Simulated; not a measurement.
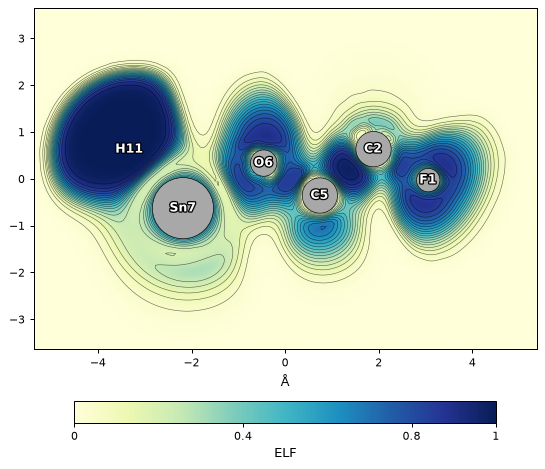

*C₂H₅F₃OSn (SMILES FC(F)(F)C[O][SnH3]). Electron localisation function on the plane of atoms O6, Sn7 and H11. Grey discs cover the atomic cores.*

Geometry: PBE0-D4/def2-TZVP; core potentials replace the inner electrons of Sn.

These are results of RKS PBE0-D4/def2-TZVPP, not measurements.

```xyz
12

F    -1.9354   -1.1851    1.9455
C    -1.4849   -1.1124    0.6823
F    -2.5099   -0.7483   -0.0907
F    -1.1182   -2.3416    0.3139
C    -0.3357   -0.1278    0.6078
O     0.1206   -0.0589   -0.6986
Sn    1.6497    1.0968   -1.1774
H    -0.7247    0.8295    0.9854
H     0.4236   -0.4869    1.3184
H     1.1970    2.6918   -0.7735
H     1.8249    0.8261   -2.8408
H     2.9703    0.5615   -0.2384
```

Question: Read the bonding off the picture.

Answer:
- The section cuts through F, C, O, Sn and H sites.
- C–F (1.34 Å): the ELF peaks at about 0.85 between the atoms; a polar covalent bond.
- C–O (1.39 Å): the ELF peaks at about 0.85 between the atoms: a shared but strongly polarised pair.
- C–C (1.52 Å): the ELF peaks at about 1 between the atoms; a shared electron pair.
- Sn–O (1.98 Å): the ELF peaks at about 0.85 in the valence shell of O, 0.6 Å from its nucleus, and drops to about 0.15 between the two atoms.
- Sn–H (1.69 Å): the ELF climbs to about 1 towards the hydrogen.
- The ELF also peaks beside F1 and O6, away from the bonds: lone-pair regions.

Cost: a run of the PBE0-D4/def2-TZVPP single point behind this (12 atoms in its input) needed 6.5 s on 4 threads of Arm Neoverse V1. Command: `dft run in.yaml --threads 4 --pin off --events-out ev --progress --plain --max-ram 11315MiB`. The host was shared with other jobs. The program was a development build.
